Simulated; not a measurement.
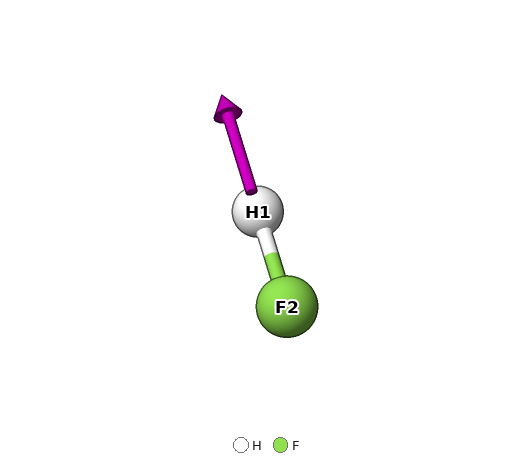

The arrows show one normal mode. Harmonic vibrations computed with RKS PBE0-D4/def2-TZVP at a stationary point of the same level.

Q: What kind of motion is it?

A: Mostly F–H stretching.

Q: At what wavenumber does it lie?

A: 4153 cm⁻¹; it is mode 1 of 1 counted from the lowest.

Time and hardware: the PBE0-D4/def2-TZVP vibrational analysis behind this (2 atoms in its input) took 5.5 s (wall time) on 8 threads of Intel Xeon at 2.5 GHz. The host was shared with other jobs. The program was a development build.
